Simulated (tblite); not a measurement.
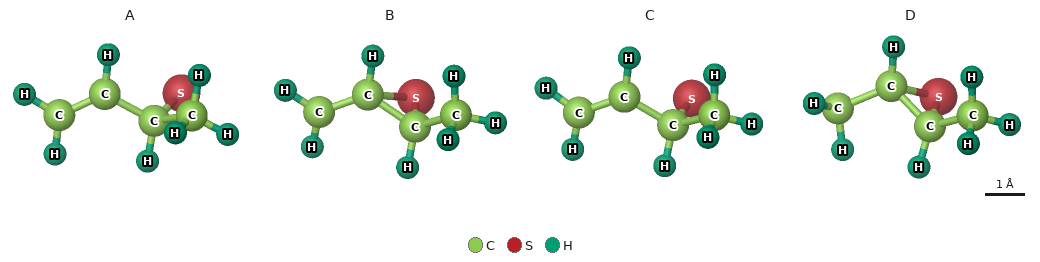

4 geometries from one relaxation of C4H7S (multiplicity 2), in shuffled order. The picture is a ball-and-stick view, seen at a tilt.

Level of theory: GFN2-xTB geometry optimisation, gas phase in tblite 0.8.0. 

**Put them in the order of the run, from the start to the converged end.**

D, B, C, A. They are steps 0, 13, 26, 90, at +30.2 kcal/mol, +10.1 kcal/mol, +2.07 kcal/mol relative to the last. The atom that moves furthest after the best rigid fit is the S atom (0.62 Å). Largest moves by element: S 0.62 Å, H 0.48 Å, C 0.44 Å. Among the contacts that change: C–S 1.809 → 2.675 Å, C–C 1.534 → 1.321 Å, C–H 1.111 → 1.078 Å, C–C 1.506 → 1.523 Å. Bonds break: C–S (1.81 → 2.68 Å). Bond angles that change, for instance: C–C–S 65.1° → 107.3°, C–C–H 107.4° → 121.9°, C–C–H 109.9° → 121.8°. The energy falls by 30.2 kcal/mol in 90 geometry steps.
